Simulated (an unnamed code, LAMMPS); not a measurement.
# Molecular dynamics of a frame of liquid 54SiO2-18Na2O-14BaO-14ZnO (mol %) from 2500 K, run at 600 K (76 atoms), part 2 of 3

Wanted: a short trajectory of a frame of liquid 54SiO2-18Na2O-14BaO-14ZnO (mol %) from 2500 K, run at 600 K (76 atoms) with its pair distributions.

unnamed code; Kohn-Sham DFT, PBEsol, PAW (set soft_2), plane waves.

The cell: 15 Si, 10 Na, 4 Ba, 4 Zn and 43 O. The starting topology of bonds comes from the classical model. The cell was made at 2500 K but the dynamics is set to 600 K: the trajectory isn't one at 2500 K. Sampling is at Γ alone, for a cell whose shortest periodic width is 10 Å. No spin–orbit coupling is included.

So far: Starting point; The classical run that made the cell; Dynamics started at 600 K.

### 3. Dynamics started at 600 K (continued)

Rows from the run:

```csv
time (fs),T (K),potential (meV/atom),conserved (meV/atom)
0.0,600,0.0,0.00
18.0,1368,-103.9,-0.31
37.0,1378,-125.1,-0.45
55.0,1461,-158.0,-0.43
74.0,1374,-167.0,-0.60
92.0,1278,-173.1,-0.56
111.0,1233,-188.9,-0.63
129.0,1133,-195.0,-0.63
148.0,992,-195.2,-0.63
166.0,971,-207.8,-0.62
185.0,908,-215.4,-0.71
203.0,764,-210.6,-0.64
222.0,933,-245.0,-0.78
240.0,841,-245.4,-0.73
259.0,721,-240.7,-0.76
277.0,790,-258.7,-0.83
```

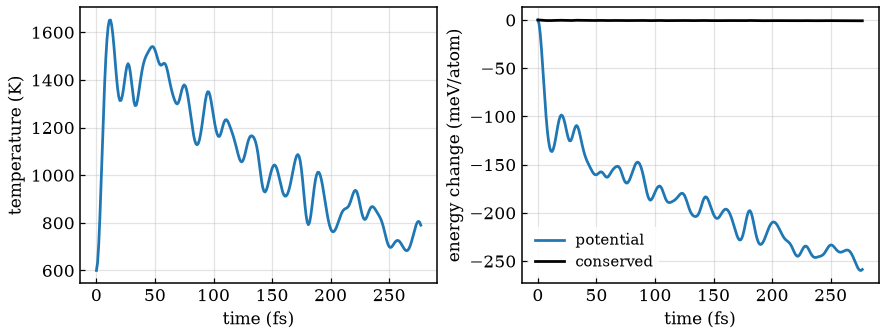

Temperature and energies against time.

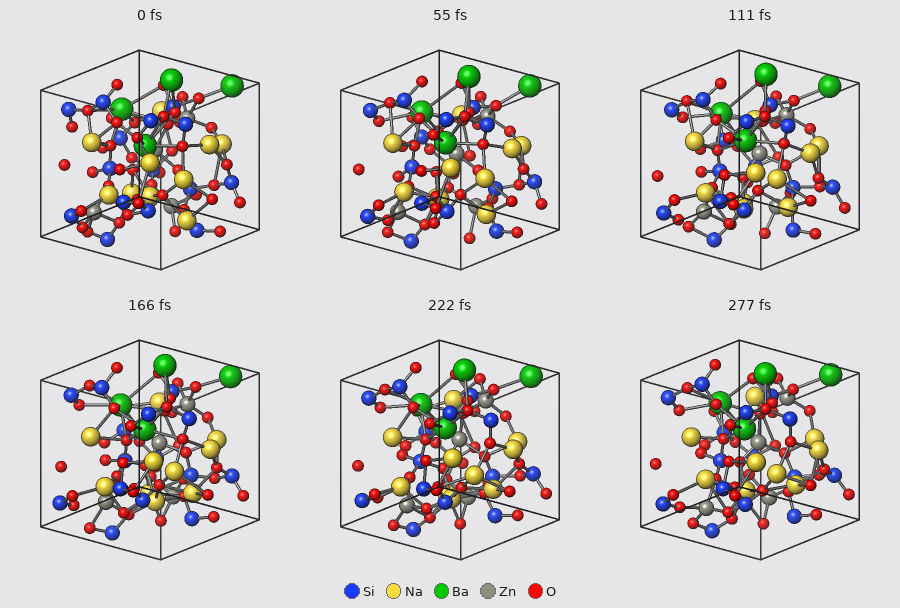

6 frames of the run. Bonds to atoms that aren't drawn are left out.

Mean square displacement from the first frame to the last: Si 0.21 Å², Na 0.96 Å², Ba 0.22 Å², Zn 0.54 Å², O 0.50 Å².

Table of mean square displacement by time lag:

```csv
time lag (fs),Ba (Å²),Na (Å²),O (Å²),Si (Å²),Zn (Å²)
1.0,1.3e-5,9.6e-5,1.8e-4,1.1e-4,3.5e-5
18.0,0.00411,0.0303,0.0424,0.0232,0.0110
35.0,0.0148,0.104,0.0990,0.0433,0.0374
52.0,0.0305,0.200,0.160,0.0643,0.0725
70.0,0.0504,0.298,0.206,0.0858,0.115
87.0,0.0704,0.374,0.246,0.109,0.159
104.0,0.0904,0.438,0.279,0.127,0.205
121.0,0.109,0.502,0.303,0.146,0.248
139.0,0.128,0.578,0.321,0.160,0.294
```

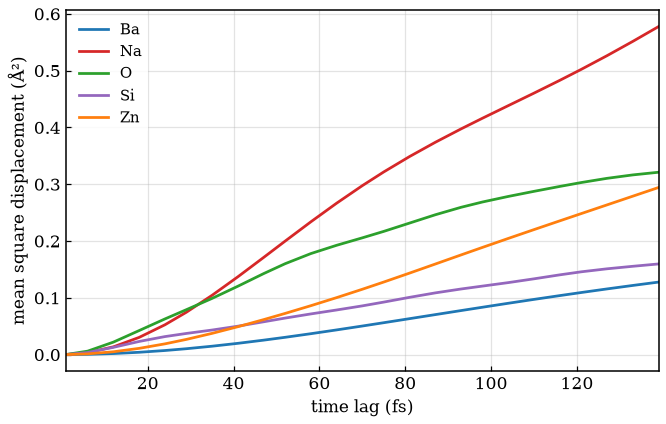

Mean square displacement against time lag.

Over the second half of 277 fs the temperature averages 867 K, falling from about 987 to 732 K (means over the first and last quarter of that half). The conserved energy stays within 0.83 meV/atom, peak to peak. From first frame to last Na has the largest mean square displacement, 0.96 Å² at the end; the farthest move is 1.83 Å. The mean temperature of 867 K lies well off the 600 K of the input, so the thermostat hasn't yet brought the run to equilibrium. The run spans 0.28 ps, too short for its means to be equilibrium values.

### 4. Distances and neighbours late in the run

The g(r) is a mean over the second half; what follows it is taken at the last frame.

Density 3.23 g/cm³, 14.54 Å³ an atom.

Mean of 14 frames. Pair distribution functions g(r), in bins of 0.2 Å:

```csv
r (Å),total,O-O,O-Si,O-Na,O-Ba,O-Zn,Si-Si
1.40,0.03,0.00,0.13,0.00,0.00,0.00,0.00
1.60,2.48,0.00,11.06,0.00,0.00,0.07,0.00
1.80,0.98,0.00,3.69,0.00,0.00,2.58,0.00
2.00,0.40,0.00,0.19,0.29,0.00,5.24,0.00
2.20,0.43,0.05,0.00,2.08,0.04,1.68,0.00
2.40,0.65,0.53,0.00,2.54,0.96,0.61,0.00
2.60,1.46,2.92,0.00,1.86,2.77,0.20,0.00
2.80,1.29,2.60,0.03,1.06,2.06,0.14,0.62
3.00,0.87,0.88,0.17,0.94,1.50,0.38,2.33
3.20,0.94,0.82,0.42,0.84,0.64,0.34,3.54
3.40,0.89,0.81,0.72,0.72,1.02,0.74,0.69
3.60,0.91,0.68,1.01,0.61,1.00,0.76,0.10
3.80,1.04,0.73,1.23,0.78,1.08,1.15,0.43
4.00,1.02,0.82,1.36,1.12,0.48,1.27,0.09
4.20,1.08,0.78,1.64,1.08,0.88,1.18,0.46
4.40,1.08,0.77,1.44,1.23,1.55,1.56,0.59
4.60,1.04,1.06,0.97,1.31,1.00,1.21,0.93
4.80,1.03,1.06,0.86,1.25,1.24,1.04,1.08
5.00,1.02,1.25,0.74,1.08,1.46,0.79,0.98
```

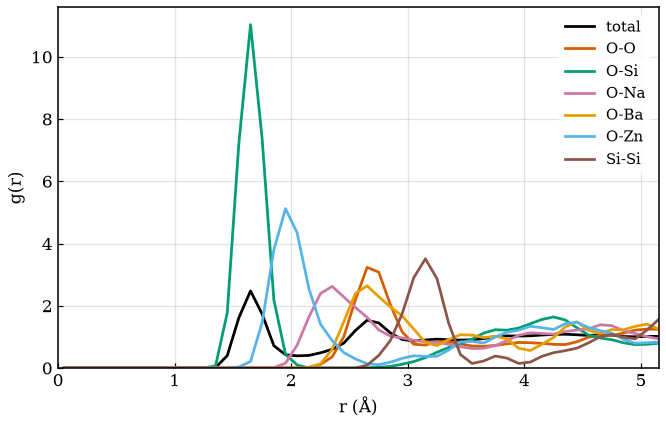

Pair distribution functions, lightly smoothed.

Bonds by pair of elements; cutoffs follow the first minimum of g(r), held within bounds set by covalent radii, and pairs that aren't listed don't count as bonded:

```csv
pair A-B,cutoff (Å),bonds,mean length (Å),spread (Å),shortest (Å),B about A,A about B
O-Si,2.16,61,1.66,0.076,1.53,1.42,4.07
O-Na,3.09,54,2.60,0.269,2.15,1.26,5.4
O-Ba,3.29,24,2.78,0.191,2.51,0.558,6
O-Zn,2.5,16,2.00,0.157,1.80,0.372,4
```

The cutoff for O-Ba falls short of the minimum of g(r), so counts run low and odd coordinations can be artefacts.

How many atoms have how many bonded neighbours:

```csv
element,mean,2,3,4,5,6,7
Ba,6,0,0,0,1,2,1
Na,5.4,0,0,1,5,3,1
O,3.60,2,18,19,3,1,0
Si,4.07,0,0,14,1,0,0
Zn,4,0,0,4,0,0,0
```

Bond angles (no mean is given where the spread exceeds 20°):

```csv
angle,count,mean (°),spread (°)
O-Na-O,122,-,-
O-Si-O,94,109,9.5
Na-O-Si,68,-,-
O-Ba-O,61,-,-
Ba-O-Si,33,111,17.4
```

Oxygen atoms by the number of network formers (Si, P, Ge, B, Al, As, Ga) bound to them:

```csv
network formers bound to O,O atoms,per cent
0,0,0
1,25,58.1
2,18,41.9
```

Network units: each former by its oxygen neighbours and how many of them bridge to another former:

```csv
former,O neighbours,bridging O,atoms
Si,4,1,3
Si,4,2,4
Si,4,3,7
Si,5,4,1
```

Bond length by coordination (bonds to H left out):

```csv
element,coordination,atoms,mean bond length (Å)
Ba,5,1,2.69
Ba,6,2,2.81
Ba,7,1,2.79
Na,4,1,2.46
Na,5,5,2.56
Na,6,3,2.63
Na,7,1,2.69
O,2,2,1.67
O,3,18,2.08
O,4,19,2.23
O,5,3,2.44
O,6,1,2.57
Si,4,14,1.65
Si,5,1,1.78
```

Rings of the network by King's shortest-path rule, up to 12 atoms, one path for each pair of neighbours; H, halogens, alkali and alkaline-earth atoms are left out, and the last column divides by all other atoms, bonded or not:

```csv
ring size (atoms),rings,per network atom
4,1,0.016
6,1,0.016
8,4,0.065
10,4,0.065
12,7,0.113
```

First main peaks of g(r), for some of the pairs, lie near 2.7 Å (O-O), 1.7 Å (O-Si), 2.3 Å (O-Na), 2.6 Å (O-Ba), 2.0 Å (O-Zn) and 3.2 Å (Si-Si). Counting bonds to Si alone, not to Zn, 42 % of the oxygens join two of these atoms and 58 % one. The commonest Si unit has 4 oxygens, 3 of them shared with other formers (7 of 15 atoms). Rings of 12 atoms are the most common (41 % of those counted); sizes run from 4 to 12, where the search stops.

The run (unnamed code, dynamics of 277 steps, PBEsol, Ba4Na10Zn4Si15O43, 76 atoms, k-mesh 1×1×1, cutoff 420 eV) took 23 min on 4 threads of Arm Neoverse V2, shared host.

(Continued in part 3 of 3.)

[Logs are printed without paths, hosts, clocks, repeated set-up lines and the standing remarks that a program may print on its own settings, such as how far it seeks lower states.]

[Hosts, paths, dates, database ids (printed as entryN), source tags and the programs' standing remarks are cut or masked in the printed files.]
